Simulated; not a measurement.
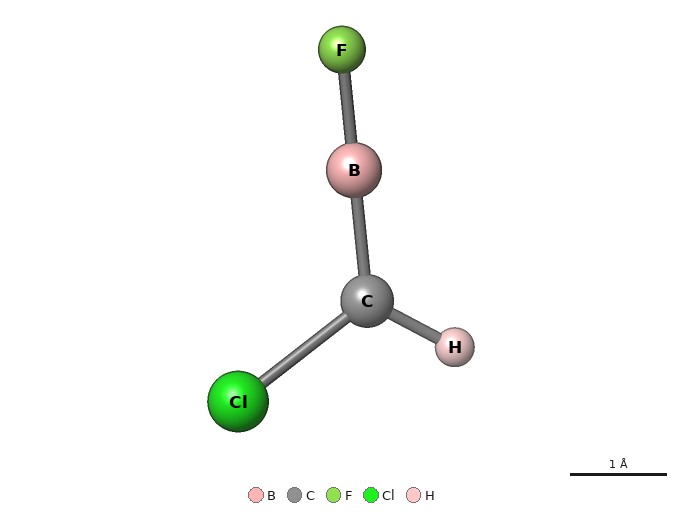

Atoms fade into the background with distance from the viewer. The geometry was computed by an optimisation with PBE0-D4/def2-TZVP. No frequency run is at hand to confirm it as a minimum. Masses are those of the most abundant isotopes; constants are for the rigid equilibrium geometry.

What kind of rotor is it, and what are its rotational constants in cm⁻¹?

An asymmetric top (Cs): A = 1.13, B = 0.0851, C = 0.0792 cm⁻¹. Ray's parameter κ is −0.99, close to the prolate limit.

Run time: the PBE0-D4/def2-TZVP run behind this (5 atoms in its input) took 16 s on 2 threads of Intel Xeon Platinum 8488C. The host was shared, so the time is rough. The program was a development build.
